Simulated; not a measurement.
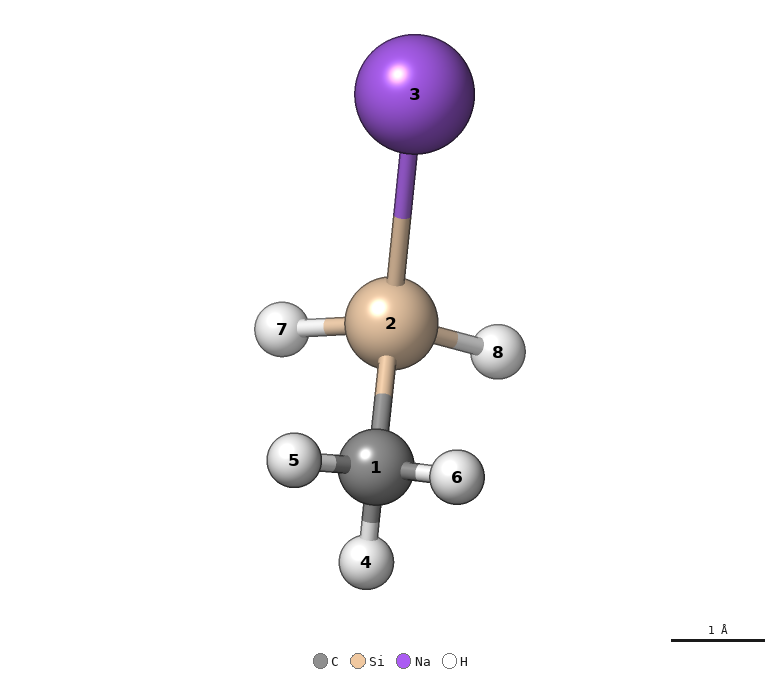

Source: calculation with the program.

Numbered structure. Geometry: moved along internal coordinates away from the minimum.

Q: How are the neighbours of atom 2 arranged?

A: Si2 has 4 neighbours (C1 at 1.91, Na3 at 2.77, H7 at 1.51, H8 at 1.51 Å); the arrangement is tetrahedral.

Run time: the run behind this (8 atoms in its input) took 2.3 s of wall time on 2 threads (processor not recorded). The program was a development build.
